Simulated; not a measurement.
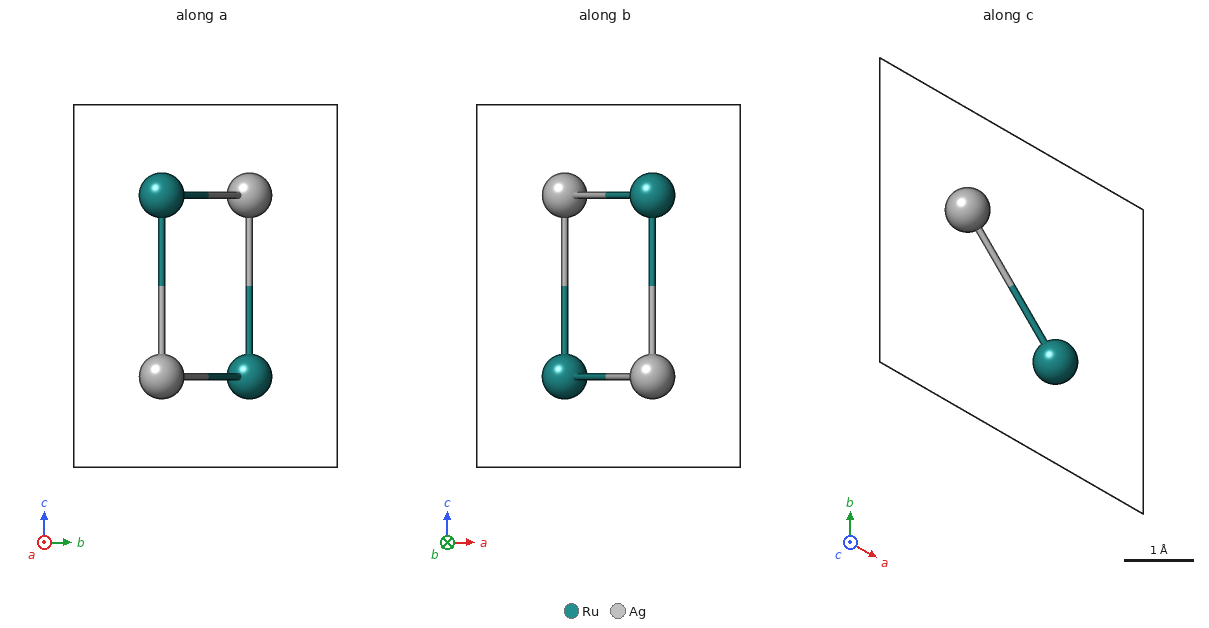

The image is a ball-and-stick drawing of a crystal, viewed along the a axis, along the b axis and along the c axis. Thin lines show the conventional unit cell, with boundary atoms drawn in all their periodic places.

Lattice parameters: a = 4.428 Å, b = 4.428 Å, c = 5.280 Å, α = 90.00°, β = 90.00°, γ = 120.00°. Put a along x and b in the xy plane.

> From the views, write a POSCAR file.

```
Ru Ag
1.0
     4.428    0.000    0.000
    -2.214    3.835    0.000
     0.000    0.000    5.280
Ru Ag
2 2
Direct
  0.3333 0.6667 0.2500
  0.6667 0.3333 0.7500
  0.3333 0.6667 0.7500
  0.6667 0.3333 0.2500
```

Origin of the cell: a generated cell, made by putting these elements into a known structure type (the compound may or may not exist in this form). This is the structure after a relaxation with DFT, PAW plane waves, PBE, spin-orbit.

The run behind this (4 atoms in its input) took 7.9 min of wall time on 2 threads of Arm Neoverse V1, with a peak memory of 0.8 GiB. The host was shared, and the program was a development build.
